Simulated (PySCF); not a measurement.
NMR shielding calculation of C4H8N2O2Si2

C4H8N2O2Si2, SMILES C=Cc1nc([SiH2]O[SiH3])no1, computed with GIAO PBE0/pcSseg-1 NMR shielding, non-relativistic, gas phase (PySCF 2.14.0).

The geometry comes from this level: GFN2-xTB. It belongs to a series of runs on one base structure; here: SiH2 inserted into a C-O bond. Figures and captions count atoms from 1; the log counts them from 0 in places.

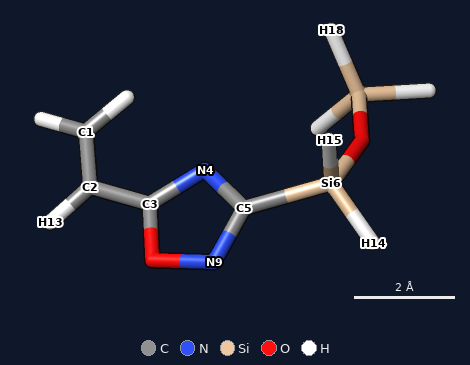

The structure as given in the input (stick view, seen at a tilt; atoms are numbered from 1 in the order of the input).

**Input**
```
{"job": {"kind": "nmr", "xc": "PBE0", "basis": "pcSseg-1"}, "charge": 0, "multiplicity": 1}
C      2.721180    -0.707333     1.679661
C      2.657741    -1.223074     0.458010
C      1.591139    -0.890814    -0.453212
N      0.585900    -0.085396    -0.250399
C     -0.111097    -0.139033    -1.420928
Si    -1.691962     0.841675    -1.707737
O     -2.435577     1.004279    -0.285730
Si    -2.531297     1.041350     1.340372
N      0.444772    -0.935840    -2.290139
O      1.556567    -1.436127    -1.679074
H      3.517099    -0.957494     2.358758
H      1.967075    -0.019457     2.022231
H      3.390047    -1.917629     0.072994
H     -2.597333     0.087142    -2.565181
H     -1.340203     2.178633    -2.183392
H     -1.973543    -0.199612     1.871505
H     -3.969221     1.153419     1.575871
H     -1.790046     2.211629     1.804744
```

The first line tells a small driver script what to run in PySCF; the rest is the geometry in Å.

Run on 1 CPU thread, shared host.

Launch command:
```bash
OMP_NUM_THREADS=1 python <driver script> task.json out
```

**Log**
```
coarse grid: 16848 points
cycle   1  E = -995.1879506550  dE =  1.724e+00  |g| = 8.844e-01  |ddm| = 4.145e+00
cycle   2  E = -994.9626756690  dE =  2.253e-01  |g| = 1.399e+00  |ddm| = 1.752e+00
cycle   3  E = -995.3266954051  dE = -3.640e-01  |g| = 1.241e-01  |ddm| = 1.263e+00
cycle   4  E = -995.3292089195  dE = -2.514e-03  |g| = 5.636e-02  |ddm| = 1.381e-01
cycle   5  E = -995.3297038993  dE = -4.950e-04  |g| = 2.692e-02  |ddm| = 4.862e-02
cycle   6  E = -995.3298343079  dE = -1.304e-04  |g| = 8.274e-03  |ddm| = 2.213e-02
cycle   7  E = -995.3298488418  dE = -1.453e-05  |g| = 1.750e-03  |ddm| = 6.779e-03
cycle   8  E = -995.3298493914  dE = -5.496e-07  |g| = 7.018e-04  |ddm| = 1.677e-03
final grid: 156064 points
cycle   9  E = -995.4052074130  dE = -1.743e-05  |g| = 1.298e-02  |ddm| = 2.839e-02
cycle  10  E = -995.4051454673  dE =  6.195e-05  |g| = 2.272e-02  |ddm| = 2.059e-02
cycle  11  E = -995.4052365691  dE = -9.110e-05  |g| = 2.649e-03  |ddm| = 1.384e-02
cycle  12  E = -995.4052380713  dE = -1.502e-06  |g| = 6.328e-04  |ddm| = 2.274e-03
cycle  13  E = -995.4052381497  dE = -7.845e-08  |g| = 1.645e-04  |ddm| = 5.702e-04
cycle  14  E = -995.4052381547  dE = -4.948e-09  |g| = 7.800e-05  |ddm| = 1.843e-04
cycle  15  E = -995.4052381560  dE = -1.357e-09  |g| = 2.285e-05  |ddm| = 7.652e-05
cycle  16  E = -995.4052381561  dE = -9.959e-11  |g| = 5.870e-06  |ddm| = 1.929e-05
```

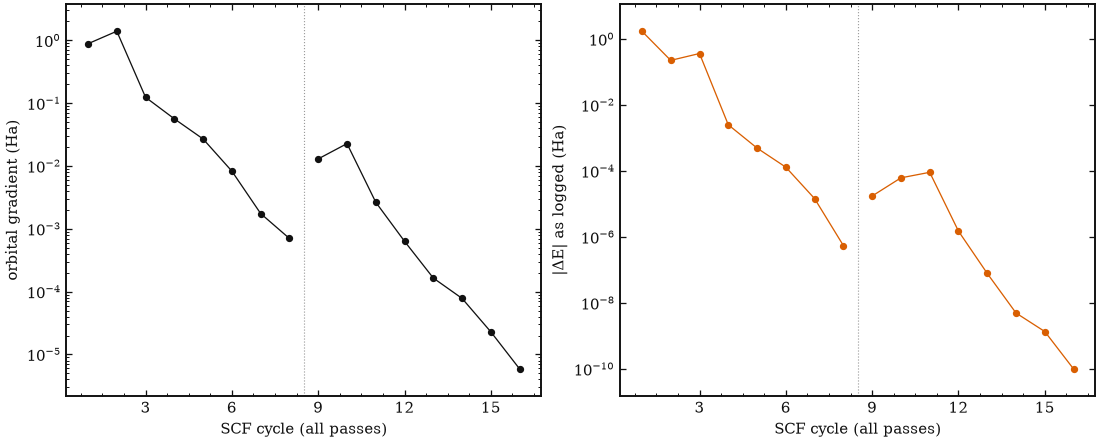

Convergence of the self-consistent field: orbital gradient and size of the energy change against the SCF cycle. The dotted line marks the change from a coarse to the final integration grid. The first 8 cycles use a coarse grid, the final grid takes over at cycle 9, and the field converges after 16 cycles in all.

```
converged SCF energy = -995.4052381561

GIAO shielding tensors (ppm)
atom      isotropic    diamagn.    paramagn.     s11        s22        s33       span
  0 C       49.495     255.649    -206.154    -66.956     44.860    170.581    237.537
  1 C       59.635     255.603    -195.968    -52.240     70.226    160.918    213.158
  2 C        4.111     261.521    -257.410    -63.285     -6.004     81.622    144.907
  3 N      -11.705     330.610    -342.315   -182.441    -67.498    214.825    397.266
  4 C       14.776     256.682    -241.906    -75.824     12.567    107.584    183.408
  5 Si     390.649     880.163    -489.514    348.033    374.949    448.965    100.932
  6 O      335.207     400.109     -64.903    261.688    355.167    388.764    127.076
  7 Si     388.515     879.490    -490.975    353.728    356.488    455.330    101.602
  8 N     -149.335     323.890    -473.225   -378.667   -119.554     50.215    428.882
  9 O      -92.065     405.420    -497.484   -211.035   -163.266     98.108    309.143
 10 H       25.389      26.830      -1.441     23.226     24.696     28.244      5.018
 11 H       24.248      33.812      -9.564     22.119     22.508     28.118      5.999
 12 H       24.688      28.403      -3.714     22.022     24.092     27.951      5.928
 13 H       26.130      28.164      -2.034     22.152     24.810     31.428      9.275
 14 H       26.108      28.792      -2.684     22.801     24.632     30.889      8.088
 15 H       26.419      31.665      -5.245     22.731     26.053     30.475      7.744
 16 H       26.491      27.845      -1.354     22.645     24.970     31.857      9.212
 17 H       26.329      30.218      -3.889     23.540     24.373     31.073      7.533
```

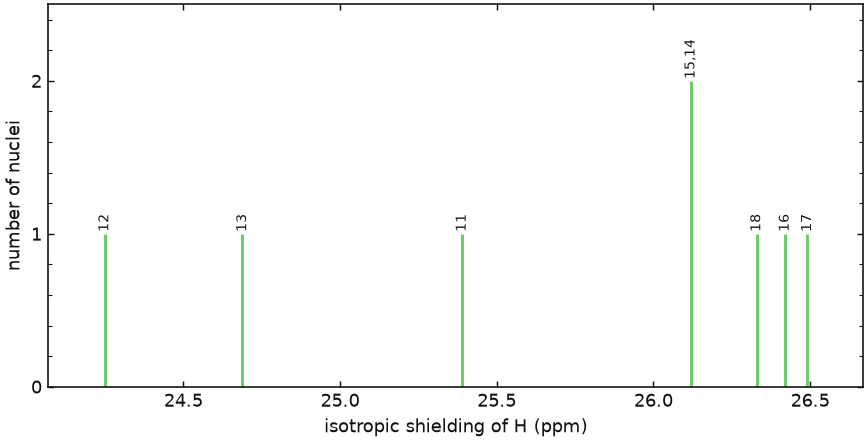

Isotropic shieldings of the hydrogen nuclei in this fixed geometry, labelled by atom number; shielding grows to the right, so chemical shift grows to the left. The least shielded is H12 (24.2 ppm), the most shielded H17 (26.5 ppm).

**Summary**

| quantity | value |
| --- | --- |
| outcome | converged |
| total energy | −995.405238 hartree |
| HOMO | −7.75 eV |
| LUMO | −1.90 eV |
| dipole moment | 2.66 D |
| isotropic shielding, C | 4.1 to 59.6 ppm |
| isotropic shielding, N | −149.3 to −11.7 ppm |
| isotropic shielding, Si | 388.5 to 390.6 ppm |
| isotropic shielding, O | −92.1 to 335.2 ppm |
| isotropic shielding, H | 24.2 to 26.5 ppm |
| wall time | 94 s |
| peak memory | 1 GiB |

Hardware used: one thread of Arm Neoverse N1. The machine was shared with other jobs.
